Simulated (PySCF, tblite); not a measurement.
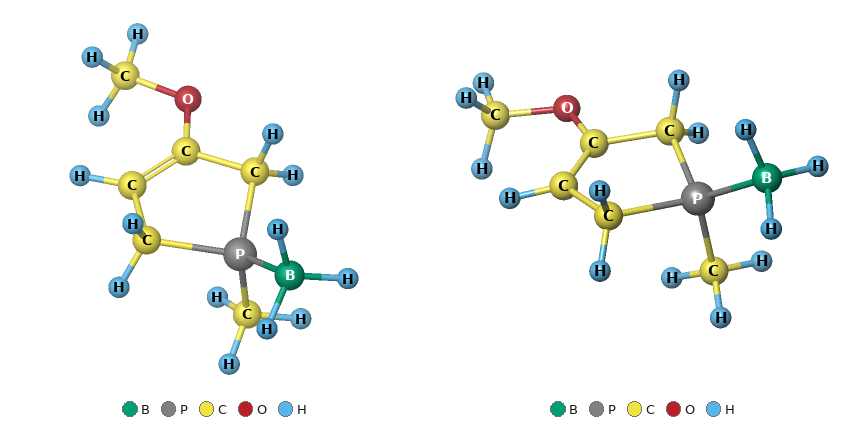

Two views of one molecule.

The geometry was computed by an optimisation with GFN2-xTB. A GFN2-xTB frequency run at this geometry shows a minimum.

> Which formula does it have?

C₆H₁₄BOP, 23 atoms: 6 carbon, 14 hydrogen, 1 boron, 1 oxygen and 1 phosphorus.

> How many bonds of each kind are drawn?

11 C–H, 3 C–P, 3 C–C, 3 B–H, 2 C–O, 1 B–P.

> Describe its rings.

Independent rings (smallest set): 1 of 5 members.

> Give the symmetry (Schoenflies symbol).

C1.

> Name some functional groups or characteristic bonds that it holds.

Among them: ether, alkene, B–H bond.

The parts below concern this one geometry. Atoms keep their numbers from picture to picture.

Quadrupole coupling

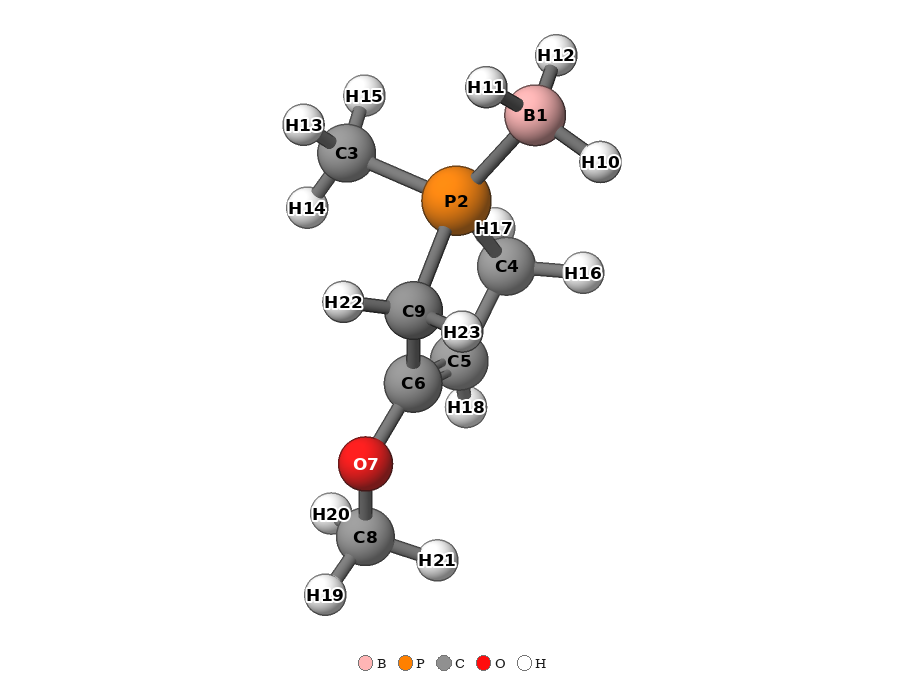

A GFN2-xTB frequency run at this geometry shows a minimum. Electric field gradients from the ground-state density, PBE0/pcSseg-1 (PySCF 2.14.0), non-relativistic apart from any core potentials.

Give the largest field-gradient component, the quadrupole coupling constant and the asymmetry for 11B at B1 (Q = 40.59 mb), 17O at O7 (Q = −25.6 mb), 2H at H10 (Q = 2.86 mb), 2H at H11 (Q = 2.86 mb).

```tsv
atom	V_zz (a.u.)	e²qQ/h (MHz)	η
B1	0.186	1.78	0.03
O7	1.892	−11.38	0.68
H10	0.231	0.155	0.05
H11	0.231	0.155	0.05
```

Electronic properties

A GFN2-xTB frequency run at this geometry shows a minimum. Properties computed with PBE0/pcSseg-1, gas phase (PySCF 2.14.0).

Predict the main results.

- dipole moment: 5.97 D
- HOMO energy (Kohn–Sham orbital): −6.89 eV
- LUMO energy (Kohn–Sham orbital): 0.44 eV
- HOMO–LUMO gap: 7.34 eV

Charges

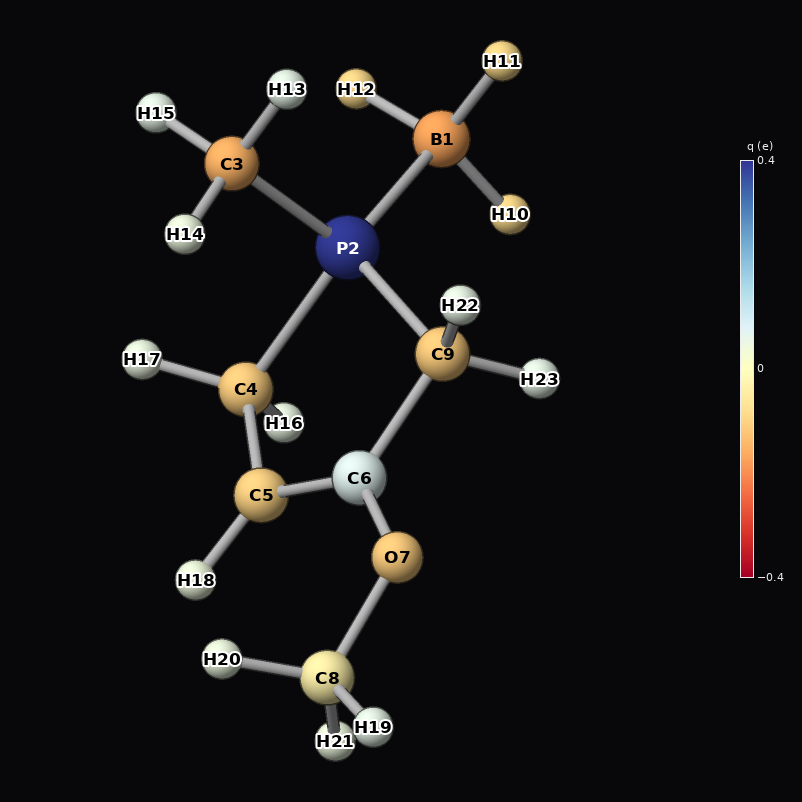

Atoms are coloured by their Hirshfeld charges. A GFN2-xTB frequency run at this geometry shows a minimum. Properties computed with PBE0/pcSseg-1, gas phase (PySCF 2.14.0).

> Which atom carries the highest charge (most positive or least negative)?

P2 (0.39 e).

> And the lowest?

B1 (−0.17 e).

List the Hirshfeld charges.

```csv
atom,value (e)
B1,−0.17
P2,0.39
C3,−0.15
C4,−0.10
C5,−0.10
C6,0.07
O7,−0.11
C8,−0.03
C9,−0.11
H10,−0.09
H11,−0.09
H12,−0.09
H13,0.06
H14,0.05
H15,0.06
H16,0.05
H17,0.05
H18,0.04
H19,0.06
H20,0.04
H21,0.04
H22,0.05
H23,0.06
```

The geometry is semi-empirical. Around B, P such bond lengths and angles can be off by a tenth of an ångström or more and by several degrees, and values that hang on the shape move with them.

One of the runs behind this, the PBE0/pcSseg-1 NMR shielding run (23 atoms in its input), took 2.4 min of wall time on one thread (processor not recorded).
